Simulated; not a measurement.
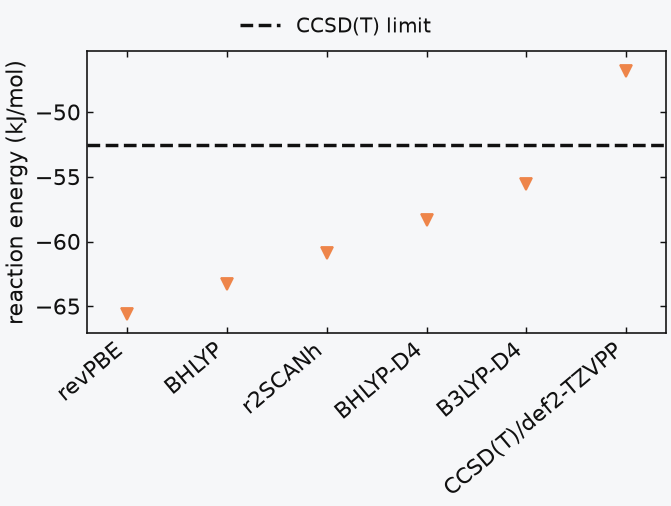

Electronic reaction energy of SnSiH₃OCl ([SiH3][O][Sn][Cl]) [singlet] + HBr (Br) → SnBrCl ([Cl][Sn][Br]) [singlet] + SiH₄O (O[SiH3]) (SMILES in brackets) at several levels (functionals in def2-TZVPP unless a basis is named), isolated molecules at PBE0-D4 triple-zeta geometries, minima by their frequencies, no zero-point or thermal terms. The line is frozen-core CCSD(T) at the basis limit (MP2 extrapolated from triple and quadruple zeta, plus CCSD(T) less MP2 in a smaller set). No dispersion term is added to revPBE, BHLYP and r2SCANh. The distance of CCSD(T)/def2-TZVPP to the limit includes basis error. Core potentials past Kr. The limit lies 5.8 kJ/mol from CCSD(T)/def2-TZVPP, so the line itself is uncertain by a part of that.

What do zero-point energy and temperature add?

Answer. Zero-point change 10.4 kJ/mol; at 298.15 K and 1 bar the CCSD(T) limit plus thermal terms gives an enthalpy of reaction of −44.4 and a free energy of −48.8 kJ/mol (harmonic PBE0-D4 modes, ideal gas).

Which level comes closest to the line (CCSD(T) limit), and which misses most?

Answer. Closest B3LYP-D4 (−55.6 kJ/mol), against −52.6 kJ/mol; farthest revPBE (−65.6 kJ/mol).

Known limits of this run: no scalar relativity up to krypton; outer-core shells are correlated without core-valence functions, which makes the correlated values less sure; spin-orbit coupling is left out, and with Sn it can shift these values; one conformer of each flexible molecule.
